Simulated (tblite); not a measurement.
# CH5B2Br (SMILES BCBBr): IPEA1-xTB (ALPB benzene)

Aim: the energy difference between two shapes of CH5B2Br at IPEA1-xTB (ALPB benzene), from 2 runs. 

The calculation is run with tblite 0.8.0.

8 further runs of the same task are left out: 1 that didn't finish, 7 set aside as unsound or not needed.

### Step 1. Starting point

CH5B2Br has 9 atoms, charge 0, and is taken as a singlet. As SMILES, `BCBBr`. The coordinates come from a GFN2-xTB relaxation. This is one conformer, not always the lowest.

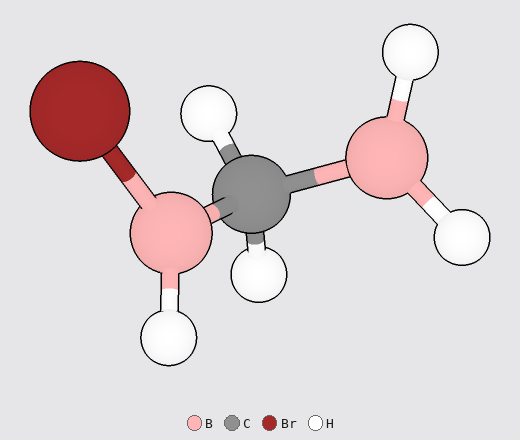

The structure, seen from a chosen angle (boron pink, carbon grey, bromine red, hydrogen white).

### Step 2. The charge distribution at IPEA1-xTB (ALPB benzene)

job.py

```python
"""IPEA1-xTB single point with population analysis"""
import json
import numpy as np
from tblite.interface import Calculator
from tblite.interface import symbols_to_numbers

geometry = """
B      0.075450     1.094430    -0.729330
C      0.563370    -0.319800    -0.235520
B     -0.376120    -0.698130     0.962810
Br    -1.973980    -1.606510     0.658120
H     -0.706460     1.176950    -1.594600
H      0.461320     2.059630    -0.194200
H      1.596550    -0.260520     0.106600
H      0.488250    -1.050740    -1.041960
H     -0.128380    -0.395310     2.068080
"""
lines = [l.split() for l in geometry.strip().splitlines()]
symbols = [l[0] for l in lines]
numbers = np.array(symbols_to_numbers(symbols))
positions = np.array([l[1:4] for l in lines], float) / 0.529177210903

calculator = Calculator("IPEA1-xTB", numbers, positions, charge=0, uhf=0)
calculator.add("alpb-solvation", "benzene")
calculator.add("bond-orders")
calculator.add("molecular-multipoles")
res = calculator.singlepoint()

thr = 0.1
print(f"Total energy: {res.get('energy'):.8f} Eh")
eps = np.atleast_2d(res.get("orbital-energies")) * 27.211386
occ = np.atleast_2d(res.get("orbital-occupations"))
filled = occ.sum(axis=0) if eps.shape[0] == 1 else occ[0]
homo = np.nonzero(filled > 0.5)[0].max()
print("  MO   occupation   energy/eV")
for i in range(max(0, homo - 4), min(eps.shape[1], homo + 5)):
    print(f"{i + 1:4d} {filled[i]:10.4f} {eps[0, i]:12.4f}")
mu = res.get("dipole") * 2.541746
print(f"Dipole moment: {np.linalg.norm(mu):.4f} D, components " + " ".join(f"{c:.4f}" for c in mu))
q = res.get("charges")
print("atom     charge    atomic energy/Eh")
for i, (s, e) in enumerate(zip(symbols, res.get("energies"))):
    print(f"{s:<2}{i + 1:<3} {q[i]:9.4f} {e:14.6f}")
bo = res.get("bond-orders")
bo = bo[..., 0] if bo.ndim == 3 else bo
print("Wiberg-Mayer bond orders above {}:".format(thr))
for i in range(len(symbols)):
    for k in range(i):
        if bo[i, k] > thr:
            print(f"  {symbols[k]}{k + 1}-{symbols[i]}{i + 1}  {bo[i, k]:.3f}")
print("traceless quadrupole (xx xy yy xz yz zz, e bohr^2):", np.round(res.get("quadrupole"), 4))
out = {k: np.asarray(res.get(k)).tolist() for k in ("energy", "gradient", "charges", "dipole", "orbital-energies", "orbital-occupations", "bond-orders", "energies", "quadrupole")}
out.update(symbols=symbols, positions=(positions * 0.529177210903).tolist())
json.dump(out, open("results.json", "w"))
```

Command:

```console
$ python job.py
```

Log:

```text
------------------------------------------------------------
  cycle        total energy    energy error   density error
------------------------------------------------------------
      1     -12.22848558822  -1.2412406E+01   5.1502370E-01
      2     -12.27143047619  -4.2944888E-02   3.1843317E-01
      3     -12.22918408923   4.2246387E-02   1.7048477E-01
      4     -12.30557732591  -7.6393237E-02   1.0603958E-02
      5     -12.30589304505  -3.1571915E-04   3.8830299E-03
      6     -12.30591561250  -2.2567446E-05   1.5436922E-03
      7     -12.30591915836  -3.5458603E-06   7.0805244E-04
      8     -12.30591915790   4.6356341E-10   3.9972657E-04
      9     -12.30591961152  -4.5362303E-07   1.0120627E-04
     10     -12.30591966261  -5.1094664E-08   4.9899219E-06
------------------------------------------------------------

 total:                                   0.003 sec
Total energy: -12.30591966 Eh
  MO   occupation   energy/eV
   7     2.0000     -14.6313
   8     2.0000     -14.2502
   9     2.0000     -13.7145
  10     2.0000     -13.5302
  11     2.0000     -12.7718
  12     0.0000      -8.8480
  13     0.0000      -7.4455
  14     0.0000      -6.1671
  15     0.0000      -5.5933
Dipole moment: 1.6803 D, components 1.5772 -0.5741 -0.0791
atom     charge    atomic energy/Eh
B 1     -0.0244      -1.627790
C 2     -0.0811      -2.405623
B 3      0.0130      -1.637793
Br4      0.0055      -3.898776
H 5     -0.0185      -0.558415
H 6     -0.0203      -0.560547
H 7      0.0695      -0.532432
H 8      0.0692      -0.531929
H 9     -0.0129      -0.552616
Wiberg-Mayer bond orders above 0.1:
  B1-C2  1.074
  B1-B3  0.160
  C2-B3  1.001
  B3-Br4  1.342
  B1-H5  0.991
  B1-H6  0.993
  C2-H7  0.921
  C2-H8  0.935
  B3-H9  0.977
traceless quadrupole (xx xy yy xz yz zz, e bohr^2): [ 0.1684 -5.4031 -0.6924  1.4545  4.2003  0.524 ]
```

Wall time 0.1 s (1 thread of Intel Xeon 6975P-C (Granite Rapids), shared host).

Atomic charges (e):

| atom | Mulliken |
| --- | --- |
| B1 | -0.024 |
| C2 | -0.081 |
| B3 | +0.013 |
| Br4 | +0.005 |
| H5 | -0.019 |
| H6 | -0.020 |
| H7 | +0.069 |
| H8 | +0.069 |
| H9 | -0.013 |

### Step 3. The distorted shape, same level

xtb_job.py

```python
import json
import numpy as np
from tblite.interface import Calculator

symbols = ["B", "C", "B", "Br", "H", "H", "H", "H", "H"]
numbers = np.array([5, 6, 5, 35, 1, 1, 1, 1, 1])
positions = np.array([
    [0.053935, 1.083842, -0.735377],
    [0.550290, -0.301924, -0.239097],
    [-0.382194, -0.706681, 0.981158],
    [-2.005334, -1.606403, 0.658216],
    [-0.700634, 1.177307, -1.609286],
    [0.490076, 2.085438, -0.185911],
    [1.546038, -0.271883, 0.083325],
    [0.510362, -1.038282, -1.042336],
    [-0.136795, -0.383895, 2.062098],
]) / 0.5291772

xtb = Calculator("IPEA1-xTB", numbers, positions, charge=0, uhf=0)
xtb.add("alpb-solvation", "benzene")
xtb.add("bond-orders")
xtb.add("molecular-multipoles")
wfn = xtb.singlepoint()

thr = 0.1
print(f"Total energy: {wfn.get('energy') * 627.5095:.8f} kcal/mol")
eps = np.atleast_2d(wfn.get("orbital-energies")) * 27.211386
occ = np.atleast_2d(wfn.get("orbital-occupations"))
filled = occ.sum(axis=0) if eps.shape[0] == 1 else occ[0]
homo = np.nonzero(filled > 0.5)[0].max()
print(f"HOMO {eps[0, homo]:.4f} eV")
if homo + 1 < eps.shape[1]:
    print(f"LUMO {eps[0, homo + 1]:.4f} eV, gap {eps[0, homo + 1] - eps[0, homo]:.4f} eV")
mu = wfn.get("dipole") * 2.541746
print(f"Dipole moment: {np.linalg.norm(mu):.4f} D, components " + " ".join(f"{c:.4f}" for c in mu))
q = wfn.get("charges")
print("atom     charge    atomic energy/Eh")
for i, (s, e) in enumerate(zip(symbols, wfn.get("energies"))):
    print(f"{s:<2}{i + 1:<3} {q[i]:9.4f} {e:14.6f}")
bo = wfn.get("bond-orders")
bo = bo[..., 0] if bo.ndim == 3 else bo
print("Wiberg-Mayer bond orders above {}:".format(thr))
for i in range(len(symbols)):
    for k in range(i):
        if bo[i, k] > thr:
            print(f"  {symbols[k]}{k + 1}-{symbols[i]}{i + 1}  {bo[i, k]:.3f}")
print("traceless quadrupole (xx xy yy xz yz zz, e bohr^2):", np.round(wfn.get("quadrupole"), 4))
out = {k: np.asarray(wfn.get(k)).tolist() for k in ("energy", "gradient", "charges", "dipole", "orbital-energies", "orbital-occupations", "bond-orders", "energies", "quadrupole")}
out.update(symbols=symbols, positions=(positions * 0.529177210903).tolist())
json.dump(out, open("results.json", "w"))
```

Command:

```console
$ python xtb_job.py
```

Log:

```text
------------------------------------------------------------
  cycle        total energy    energy error   density error
------------------------------------------------------------
      1     -12.22186809219  -1.2408955E+01   5.1517352E-01
      2     -12.26563910871  -4.3771017E-02   3.2004510E-01
      3     -12.22479694848   4.0842160E-02   1.7332696E-01
      4     -12.30270379436  -7.7906846E-02   1.1416570E-02
      5     -12.30307152224  -3.6772788E-04   3.9113684E-03
      6     -12.30308929493  -1.7772692E-05   1.0748604E-03
      7     -12.30308951284  -2.1790596E-07   6.9318333E-04
      8     -12.30308969806  -1.8522154E-07   3.5368984E-04
      9     -12.30309000495  -3.0688796E-07   1.2724562E-04
     10     -12.30309008378  -7.8827950E-08   5.3170945E-06
------------------------------------------------------------

 total:                                   0.003 sec
Total energy: -7720.30590693 kcal/mol
HOMO -12.7911 eV
LUMO -8.8599 eV, gap 3.9312 eV
Dipole moment: 1.7058 D, components 1.5217 -0.7702 0.0319
atom     charge    atomic energy/Eh
B 1     -0.0255      -1.630082
C 2     -0.0839      -2.406178
B 3      0.0187      -1.630330
Br4      0.0029      -3.902137
H 5     -0.0180      -0.558952
H 6     -0.0254      -0.559981
H 7      0.0701      -0.533512
H 8      0.0690      -0.530141
H 9     -0.0080      -0.551776
Wiberg-Mayer bond orders above 0.1:
  B1-C2  1.086
  B1-B3  0.160
  C2-B3  0.984
  B3-Br4  1.338
  B1-H5  0.992
  B1-H6  0.986
  C2-H7  0.928
  C2-H8  0.934
  B3-H9  0.980
traceless quadrupole (xx xy yy xz yz zz, e bohr^2): [ 0.2113 -5.4903 -0.8648  1.4673  4.1045  0.6535]
```

Run time: 0.1 s. Hardware: 1 thread of Intel Xeon 6975P-C (Granite Rapids), shared host.

Atomic charges (e):

```
atom  Mulliken
  B1    -0.025
  C2    -0.084
  B3    +0.019
 Br4    +0.003
  H5    -0.018
  H6    -0.025
  H7    +0.070
  H8    +0.069
  H9    -0.008
```

### Step 4. Results

At IPEA1-xTB (ALPB benzene):

```
                                 quantity         value
                first shape: total energy  -12.30592 Eh
               first shape: dipole moment        1.68 D
                 first shape: HOMO energy     -12.77 eV
                 first shape: LUMO energy      -8.85 eV
               first shape: HOMO–LUMO gap       3.92 eV
    first shape: largest force on an atom    2.191 eV/Å
            distorted shape: total energy  -12.30309 Eh
           distorted shape: dipole moment        1.71 D
             distorted shape: HOMO energy     -12.79 eV
             distorted shape: LUMO energy      -8.86 eV
           distorted shape: HOMO–LUMO gap       3.93 eV
distorted shape: largest force on an atom    2.578 eV/Å
   energy change with the atoms displaced      0.077 eV
```

**Reading.** With the atoms displaced the energy rises by 0.08 eV (1.8 kcal/mol). The first shape isn't relaxed at this level, so the change isn't measured from a minimum. The largest force (first shape) is 2.19 eV/Å: the shape isn't a stationary point for this species at this level.
